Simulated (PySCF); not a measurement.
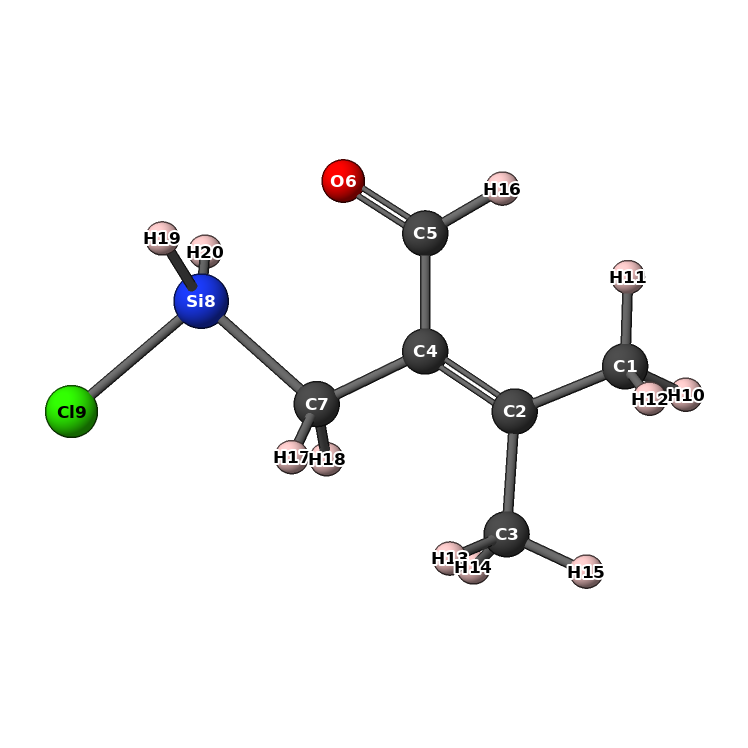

The questions are on Mulliken charges. Computed geometry: GFN2-xTB optimisation. No frequency run is at hand to confirm it as a minimum. Properties computed with PBE0/pcSseg-1, gas phase (PySCF 2.14.0).

**Which atom carries the highest charge (most positive or least negative)?**

Si8 (0.77 e).

**And the lowest?**

C7 (−0.46 e).

List the Mulliken charges.

```csv
atom,value (e)
C1,−0.13
C2,−0.37
C3,−0.17
C4,−0.30
C5,0.40
O6,−0.44
C7,−0.46
Si8,0.77
Cl9,−0.42
H10,0.15
H11,0.12
H12,0.14
H13,0.15
H14,0.15
H15,0.12
H16,0.09
H17,0.16
H18,0.17
H19,−0.07
H20,−0.06
```

Mulliken values depend strongly on the basis set and can even reverse the polarity of a bond. The geometry is semi-empirical. Around Si such bond lengths and angles can be off by a tenth of an ångström or more and by several degrees, and values that hang on the shape move with them.

Time and hardware: the PBE0/pcSseg-1 NMR shielding run behind this (20 atoms in its input) took 1.7 min of wall time on one thread of Intel Xeon at 2.7 GHz, with a peak memory of 1 GiB. The host was shared with other jobs, which can slow a run.
